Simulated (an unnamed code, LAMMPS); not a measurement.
**What do other settings change for liquid Al56Cu44 (at. %) at 1700 K (71 atoms)?**

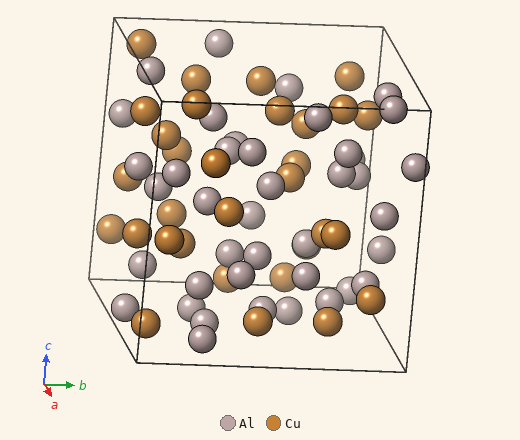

The cell (aluminium light grey, copper orange).

Density of this cell: 4.16 g/cm³. The cell holds 71 atoms: 40 Al and 31 Cu. Cell: a = 10.673 Å, b = 10.673 Å, c = 10.673 Å, α = 90.0°, β = 90.0°, γ = 90.0°. 71 atoms (40 Al, 31 Cu) placed at random at 4.38 g/cm³, melted at 1800 K for 10 ps at fixed volume with the EAM Al-Cu potential (Cai and Ye, Phys. Rev. B 54, 8398 (1996)). Snapshot at the end of a hold of 10 ps at 1700 K and zero pressure.

Geometry: as built.

Reference run: Kohn-Sham DFT, PBE, PAW (set soft_2), plane waves (unnamed code), cutoff 420 eV, k-mesh 2×2×2, methfessel-paxton smearing of 0.15 eV.

| Item | Value |
| --- | --- |
| r.m.s. force component | 0.8398 eV/Å |
| pressure | -1.547 GPa |
| spacing of highest filled and lowest empty level | 0.0136 eV |
| SCF cycles | 12 |
| time | 5.1 min on 4 threads of Arm Neoverse V1, shared host |

**Question.** The same geometry is run again with each of these changes. How far do the results move, and how long does each run take?
- cutoff 300 eV
- Γ point alone
- dispersion D3(BJ)+ATM
- functional revPBE

Differences are against the plane-wave reference (Kohn-Sham DFT, PBE, PAW (set soft_2), plane waves), whose r.m.s. force component is 0.840 eV/Å. Energies are set beside the reference only for runs with its functional, potentials and electron count. The program adds a Pulay correction for the finite basis to its stress, so pressure follows the cutoff otherwise than in a code without one. Times are for 4 threads of Arm Neoverse V1, shared host. The reference's time includes ELF and grids, which some other runs skip.

| run | Δ force, r.m.s. (meV/Å) | share of r.m.s. force (%) | Δ energy (meV/atom) | Δ pressure (GPa) | cycles | time | host memory (GiB) |
| --- | --- | --- | --- | --- | --- | --- | --- |
| reference | - | - | - | - | 12 | 5.1 min | 6.2 |
| cutoff 300 eV | 19.9 | 2.37 | 136 | 0.452 | 12 | 3 min | 6.1 |
| Γ point alone | 151 | 17.9 | -92.7 | -0.526 | 13 | 30 s | 1.7 |
| dispersion D3(BJ)+ATM | 8.71 | 1.04 | - | -2.95 | 12 | 4.7 min | 6.3 |
| functional revPBE | 38.2 | 4.55 | - | 1.55 | 12 | 4.4 min | 6.2 |

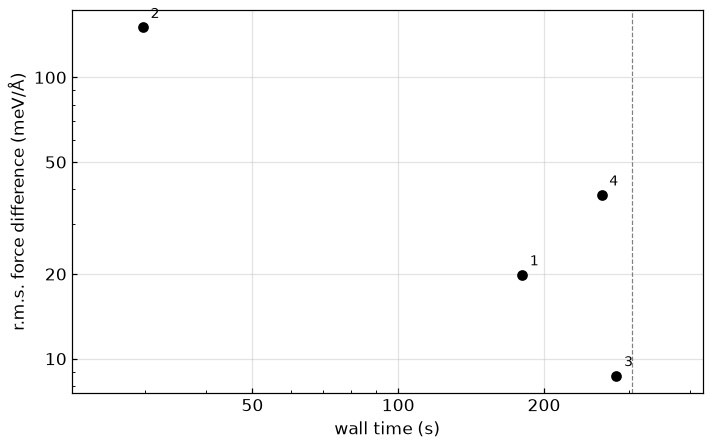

Force difference from the reference against wall time; the dashed line marks the reference's time. Points: 1 cutoff 300 eV; 2 Γ point alone; 3 dispersion D3(BJ)+ATM; 4 functional revPBE.

Among the changes of functional, dispersion, potentials or spin set against this reference, functional revPBE moves the forces most, by 38 meV/Å r.m.s. (4.5 %). Among numerical settings the force difference runs from 20 meV/Å (cutoff 300 eV) to 151 meV/Å (Γ point alone). The electron count is odd and the run has no spin polarisation.

[Hosts, paths, dates, database ids (printed as entryN), source tags and the programs' standing remarks are cut or masked in the printed files.]
